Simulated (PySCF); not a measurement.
```csv
atom,x (Å),y (Å),z (Å)
O,3.1374,-1.5035,0.8363
C,2.3180,-1.1260,0.0462
C,0.9886,-0.5114,0.3816
C,-0.1299,-1.2283,-0.3816
C,-1.5270,-0.7995,0.0629
C,-1.8586,0.6348,-0.3467
Si,-0.5733,1.8489,0.3493
C,1.0829,0.9735,0.0085
H,2.5140,-1.1766,-1.0456
H,0.8209,-0.6089,1.4588
H,-0.0252,-2.3050,-0.2211
H,-0.0160,-1.0383,-1.4521
H,-2.2569,-1.4842,-0.3785
H,-1.6029,-0.8983,1.1482
H,-1.8799,0.6945,-1.4367
H,-2.8639,0.8828,-0.0056
H,-0.6190,3.1405,-0.3418
H,-0.7564,2.0253,1.7947
H,1.8975,1.4339,0.5687
H,1.3444,1.0564,-1.0486
```

Geometry: GFN2-xTB.

The calculation used PySCF 2.14.0, PBE0/pcSseg-1, SCF density, gas phase, non-relativistic.

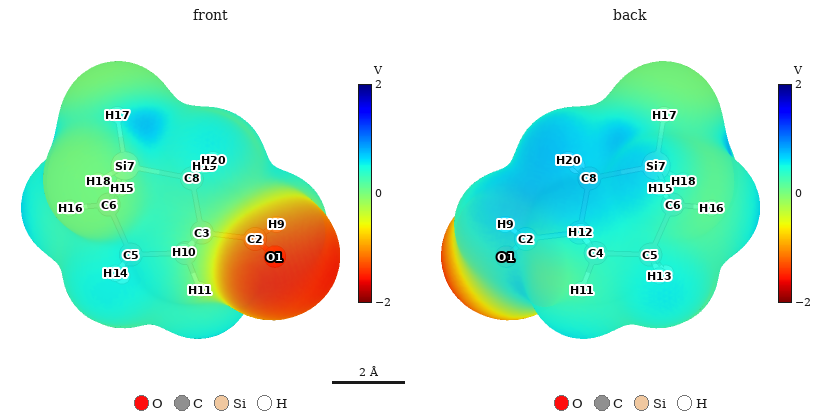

C₆H₁₂OSi. The electrostatic potential painted on the density surface at 0.001 e/bohr³, seen from the front and from behind; the colour scale runs from red (negative) to blue (positive).

Describe the electrostatic potential map.

The most negative region (about −1.5 V) lies over O1, the most positive (about +0.8 V) over Si7, H9, H12 and H20. O1 is a likely acceptor of a hydrogen bond.

The PBE0/pcSseg-1 NMR shielding run behind this (20 atoms in its input) needed 2.2 min (wall time) on one thread of Intel Xeon at 2.5 GHz, with a peak memory of 0.91 GiB. The host was shared with other jobs.
